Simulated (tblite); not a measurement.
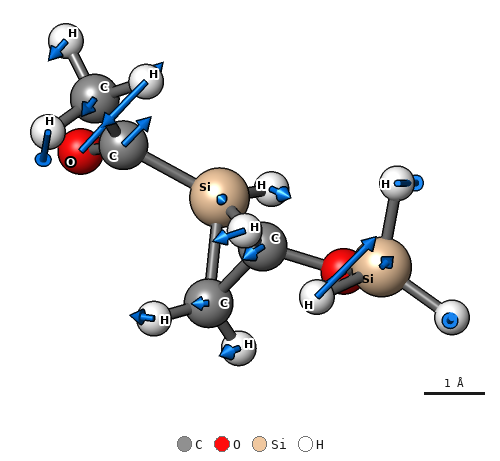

A relaxation of C₄H₁₀O₂Si₂. The starting structure is drawn; blue arrows show the displacements, at their true length. The two geometries are superimposed by the best rigid fit.

A ball-and-stick model, seen from a free direction.

Computed with GFN2-xTB geometry optimisation, gas phase (tblite). 

**Which element moves most?**

Oxygen: up to 2.07 Å, against 1.47 Å for hydrogen.

**What did the optimiser do to the structure, and how much energy did it gain?**

An O atom moves most after the best rigid fit: 2.07 Å. Largest moves by element: O 2.07 Å, H 1.47 Å, C 0.69 Å, Si 0.34 Å. Among the contacts that change: O–Si 1.721 → 1.619 Å, C–Si 1.838 → 1.912 Å, C–Si 1.829 → 1.896 Å, C–O 1.419 → 1.380 Å. Among the angles between lasting bonds that change: C–O–Si 105.7° → 130.5°, O–Si–H 113.1° → 99.1°, H–C–H 120.7° → 112.0°. Among other motions, torsion angles change about C–O by about 60°, C–Si by about 60°, C–C by about 35°. The energy falls by 98.8 kJ/mol in 223 geometry steps.

The GFN2-xTB geometry optimisation behind this (18 atoms in its input) took 2 s on one thread of Arm Neoverse V1, with a peak memory of 0.18 GiB. The host was shared with other jobs, which can slow a run.
